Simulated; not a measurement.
## C6Ge: geometry relaxation

The run: geometry relaxation of C6Ge. Method and program: RKS B3LYP-D4/def2-TZVPP.

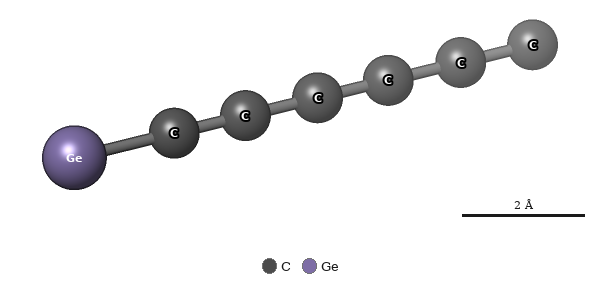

*The starting structure (ball-and-stick view, seen at a tilt). Sticks mark near contacts.*

Bond lengths as drawn: C–C 1.28 to 1.31 Å and C–Ge 1.81 Å.

### Key numbers

| quantity | value |
| --- | --- |
| outcome | converged |
| total energy | −62736.1335 eV |
| mean-field energy | −62735.8083 eV |
| SCF solution under orbital rotations | stable |
| largest force (length of the vector) at the end | 0.001 eV/Å |
| hardware | 4 threads of AMD EPYC (Zen 5), 32 GiB of memory available, shared host |
| wall time | 10 s (CPU time 38 s) |
| peak memory | 0.7 GiB |

### Input
```yaml
crystal:
  periodic: [false, false, false]
  atoms:
    - { symbol: C, position_ang: [0.0, 0.0, -3.9692218] }
    - { symbol: C, position_ang: [0.0, 0.0, -2.66932307] }
    - { symbol: C, position_ang: [0.0, 0.0, -1.35724001] }
    - { symbol: C, position_ang: [0.0, 0.0, -0.07684381] }
    - { symbol: C, position_ang: [0.0, 0.0, 1.22894915] }
    - { symbol: C, position_ang: [0.0, 0.0, 2.51814322] }
    - { symbol: Ge, position_ang: [0.0, 0.0, 4.32552632] }
basis:
  gaussian: { orbitals: def2-TZVPP }
hamiltonian:
  xc: { name: B3LYP }
  dispersion: d4
relax:
  f_tol: 0.002
  max_steps: 150
```

Launched with:
```bash
dft run input.yaml --threads 4 --pin off --max-ram 10240MiB --backend cpu --events-out ev --progress --plain --runs-dir out
```

### Output
```
The last accepted step is kept in [file] (removed where the run ends without a failure and the disk answers)
Engine: dft, x86_64-unknown-linux-gnu
Functional definition: B3LYP
  parameter a0 = 0.2
  parameter ax = 0.72
  parameter ac = 0.81
  exchange = (1 - a0 - ax)*slater_x + ax*b88_x + a0*exact_x
  correlation = (1 - ac)*vwn_rpa_c + ac*lyp_c
1469 factors; their error is unknown
mean field evaluation 1: about -62721.2914 eV, gradient 6.7e1 eV
mean field evaluation 2: about -62457.1142 eV, gradient 2.0e2 eV
mean field evaluation 4: about -62734.2780 eV, gradient 2.0e1 eV
mean field evaluation 8: about -62735.4982 eV, gradient 7.5e-1 eV
mean field evaluation 16: about -62735.7307 eV, gradient 2.9e-3 eV
mean field -62735.73071297 eV, -2305.4955798962 hartree, gradient 2.0e-5 eV, S^2 0.000000; 0 other end points of the search recorded, 0 dependent functions left out
the calculation of the forces begins
reference -62735.73100944 eV, -2305.4955907913 hartree; 34, 34 occupied and 200, 200 virtual orbitals, 1469 factors
relax step   1: F+E_penalty+E_count = -62736.05140365 eV  Δ(F+E_penalty+E_count) = +0.000e0 eV  max|allowed force component| = 1.702e0 eV/Å  Δτ_max = 0.0000 Å  (44 SCF iters, accepted)
these checks for a lower state are left out or cut short: starts, cluster_reference, orbital_swaps, neighbouring_geometries, increment
1469 factors; their error is unknown
mean field evaluation 32: about -62735.8062 eV, gradient 2.1e-5 eV
mean field -62735.80618010 eV, -2305.4983532620 hartree, gradient 2.1e-5 eV, S^2 0.000000; 0 other end points of the search recorded, 0 dependent functions left out
the calculation of the forces begins
reference -62735.80647586 eV, -2305.4983641311 hartree; 34, 34 occupied and 200, 200 virtual orbitals, 1469 factors
relax step   2: F+E_penalty+E_count = -62736.13069394 eV  Δ(F+E_penalty+E_count) = -7.929e-2 eV  max|allowed force component| = 3.754e-1 eV/Å  Δτ_max = 0.0516 Å  (42 SCF iters, accepted)
these checks for a lower state are left out or cut short: starts, cluster_reference, orbital_swaps, neighbouring_geometries, increment
1469 factors; their error is unknown
mean field -62735.80794006 eV, -2305.4984179392 hartree, gradient 1.5e-5 eV, S^2 0.000000; 0 other end points of the search recorded, 0 dependent functions left out
the calculation of the forces begins
reference -62735.80823576 eV, -2305.4984288062 hartree; 34, 34 occupied and 200, 200 virtual orbitals, 1469 factors
relax step   3: F+E_penalty+E_count = -62736.13321560 eV  Δ(F+E_penalty+E_count) = -2.522e-3 eV  max|allowed force component| = 2.947e-2 eV/Å  Δτ_max = 0.0104 Å  (45 SCF iters, accepted)
these checks for a lower state are left out or cut short: starts, cluster_reference, orbital_swaps, neighbouring_geometries, increment
1469 factors; their error is unknown
mean field -62735.80796630 eV, -2305.4984189036 hartree, gradient 1.6e-5 eV, S^2 0.000000; 0 other end points of the search recorded, 0 dependent functions left out
the calculation of the forces begins
reference -62735.80826201 eV, -2305.4984297707 hartree; 34, 34 occupied and 200, 200 virtual orbitals, 1469 factors
relax step   4: F+E_penalty+E_count = -62736.13322805 eV  Δ(F+E_penalty+E_count) = -1.245e-5 eV  max|allowed force component| = 2.216e-3 eV/Å  Δτ_max = 0.0005 Å  (45 SCF iters, accepted)
these checks for a lower state are left out or cut short: starts, cluster_reference, orbital_swaps, neighbouring_geometries, increment
1469 factors; their error is unknown
mean field -62735.80796436 eV, -2305.4984188322 hartree, gradient 1.6e-5 eV, S^2 0.000000; 0 other end points of the search recorded, 0 dependent functions left out
the calculation of the forces begins
reference -62735.80826006 eV, -2305.4984296992 hartree; 34, 34 occupied and 200, 200 virtual orbitals, 1469 factors
relax step   5: F+E_penalty+E_count = -62736.13322809 eV  Δ(F+E_penalty+E_count) = -3.778e-8 eV  max|allowed force component| = 7.759e-4 eV/Å  Δτ_max = 0.0000 Å  (44 SCF iters, accepted)
1469 factors; their error is unknown
mean field evaluation 64: about -62735.8080 eV, gradient 1.6e-5 eV
```

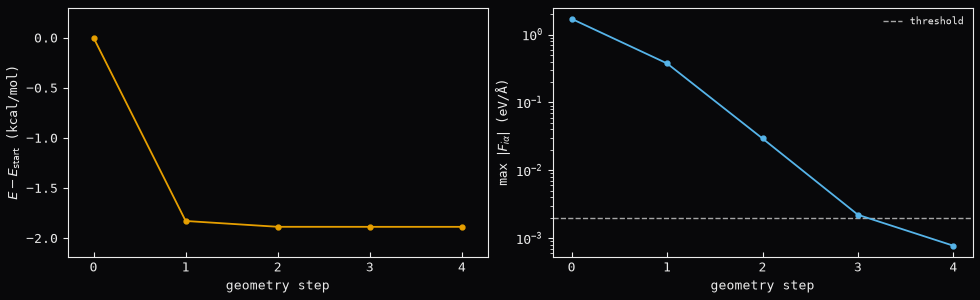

*Progress of the relaxation, step by step (the first geometry is step 0 here and step 1 in the log).*

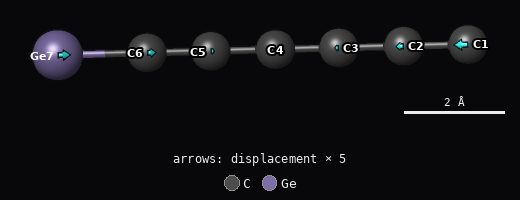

*The starting structure with the displacements as teal arrows, magnified 5 times (ball-and-stick view, seen at a tilt). The two geometries are laid on each other by the best rigid fit.*

After 4 geometry steps the energy has fallen by 1.89 kcal/mol. Largest force component: 1.7 eV/Å at the start, 0.00078 eV/Å at the end. The atom that moves furthest after the best rigid fit is C1 (0.061 Å). Largest moves by element: C 0.061 Å, Ge 0.056 Å. Distances before and after: C1–C2 1.300 → 1.274 Å, C3–C4 1.280 → 1.258 Å, C5–C6 1.289 → 1.267 Å, C6–Ge7 1.807 → 1.791 Å. (Atoms are counted from 1 in the order of the input.)

```
mean field -62735.80796436 eV, -2305.4984188322 hartree, gradient 1.6e-5 eV, S^2 0.000000; 1 other end points of the search recorded, 0 dependent functions left out
the calculation of the forces begins
reference -62735.80826006 eV, -2305.4984296992 hartree; 34, 34 occupied and 200, 200 virtual orbitals, 1469 factors
Total energy: -62736.13352380 eV, -2305.5103829209 hartree
Atom 0 at     0.000000    -0.000000    -3.907730 Å, force     0.000000     0.000000     0.000228 eV/Å
Atom 1 at     0.000000    -0.000000    -2.634057 Å, force    -0.000000     0.000000    -0.000164 eV/Å
Atom 2 at    -0.000000     0.000000    -1.337052 Å, force     0.000000    -0.000000    -0.000673 eV/Å
Atom 3 at    -0.000000     0.000000    -0.079525 Å, force     0.000000    -0.000000     0.000172 eV/Å
Atom 4 at    -0.000000     0.000000     1.210962 Å, force    -0.000000    -0.000000     0.000776 eV/Å
Atom 5 at     0.000000     0.000000     2.478241 Å, force     0.000000     0.000000    -0.000414 eV/Å
Atom 6 at     0.000000    -0.000000     4.269152 Å, force    -0.000000    -0.000000     0.000076 eV/Å
Dipole moment:     0.000000     0.000000     1.917292 e Å
```

### Trajectory as extended XYZ (Å, eV, eV/Å), 5 frames, from step=1 to step=5
```
7
Properties=species:S:1:pos:R:3:forces:R:3 step=1 energy=-62736.05140
C     0.0000    0.0000   -3.9692    0.0000   0.0000   1.7021
C     0.0000    0.0000   -2.6693    0.0000   0.0000  -0.5845
C     0.0000    0.0000   -1.3572    0.0000   0.0000   0.5924
C     0.0000    0.0000   -0.0768    0.0000   0.0000  -0.5318
C     0.0000    0.0000    1.2289    0.0000   0.0000   0.3640
C     0.0000    0.0000    2.5181    0.0000   0.0000  -1.0671
Ge    0.0000    0.0000    4.3255    0.0000   0.0000  -0.4750
7
Properties=species:S:1:pos:R:3:forces:R:3 step=2 energy=-62736.13069
C     0.0000    0.0000   -3.9176    0.0000   0.0000   0.3754
C     0.0000    0.0000   -2.6385    0.0000   0.0000  -0.2514
C     0.0000    0.0000   -1.3401    0.0000   0.0000   0.1243
C     0.0000    0.0000   -0.0792    0.0000   0.0000  -0.1422
C     0.0000    0.0000    1.2124    0.0000   0.0000   0.1648
C     0.0000    0.0000    2.4834    0.0000   0.0000  -0.1112
Ge    0.0000    0.0000    4.2797    0.0000   0.0000  -0.1597
7
Properties=species:S:1:pos:R:3:forces:R:3 step=3 energy=-62736.13322
C     0.0000    0.0000   -3.9073    0.0000   0.0000  -0.0180
C     0.0000    0.0000   -2.6338    0.0000   0.0000  -0.0009
C     0.0000    0.0000   -1.3371    0.0000   0.0000   0.0164
C     0.0000    0.0000   -0.0796    0.0000   0.0000  -0.0122
C     0.0000    0.0000    1.2107    0.0000   0.0000   0.0025
C     0.0000    0.0000    2.4778    0.0000   0.0000   0.0295
Ge    0.0000    0.0000    4.2693    0.0000   0.0000  -0.0172
7
Properties=species:S:1:pos:R:3:forces:R:3 step=4 energy=-62736.13323
C     0.0000    0.0000   -3.9077    0.0000   0.0000  -0.0007
C     0.0000    0.0000   -2.6341    0.0000   0.0000   0.0005
C     0.0000    0.0000   -1.3371    0.0000   0.0000   0.0016
C     0.0000    0.0000   -0.0795    0.0000   0.0000  -0.0002
C     0.0000    0.0000    1.2110    0.0000   0.0000  -0.0022
C     0.0000    0.0000    2.4782    0.0000   0.0000   0.0017
Ge    0.0000    0.0000    4.2692    0.0000   0.0000  -0.0007
7
Properties=species:S:1:pos:R:3:forces:R:3 step=5 energy=-62736.13323
C     0.0000    0.0000   -3.9077    0.0000   0.0000   0.0002
C     0.0000    0.0000   -2.6341    0.0000   0.0000  -0.0002
C     0.0000    0.0000   -1.3371    0.0000   0.0000  -0.0007
C     0.0000    0.0000   -0.0795    0.0000   0.0000   0.0002
C     0.0000    0.0000    1.2110    0.0000   0.0000   0.0008
C     0.0000    0.0000    2.4782    0.0000   0.0000  -0.0004
Ge    0.0000    0.0000    4.2692    0.0000   0.0000   0.0001
```
